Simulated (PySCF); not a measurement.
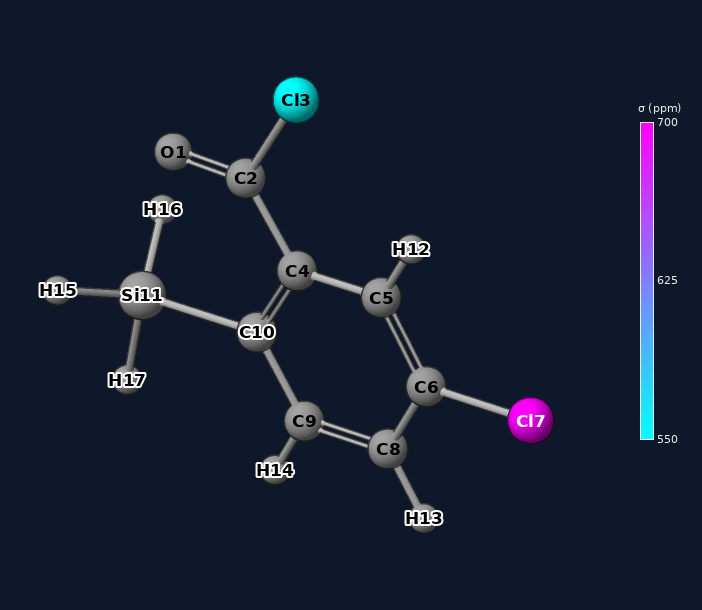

Atoms are coloured by their isotropic NMR shieldings (Cl only, the others grey). The computed structure is the end point of a GFN2-xTB optimisation. No frequency run is at hand to confirm it as a minimum. Properties computed with GIAO PBE0/pcSseg-1 NMR shielding, non-relativistic, gas phase (PySCF 2.14.0).

Give the isotropic NMR shieldings of the Cl atoms atom by atom.

```
atom  σ (ppm)
 Cl3    550.1
 Cl7    699.8
```

The geometry is semi-empirical. Around Si such bond lengths and angles can be off by a tenth of an ångström or more and by several degrees, and values that hang on the shape move with them.

Timing: the PBE0/pcSseg-1 NMR shielding run behind this (17 atoms in its input) needed 1.8 min of wall time on one thread (processor not recorded).
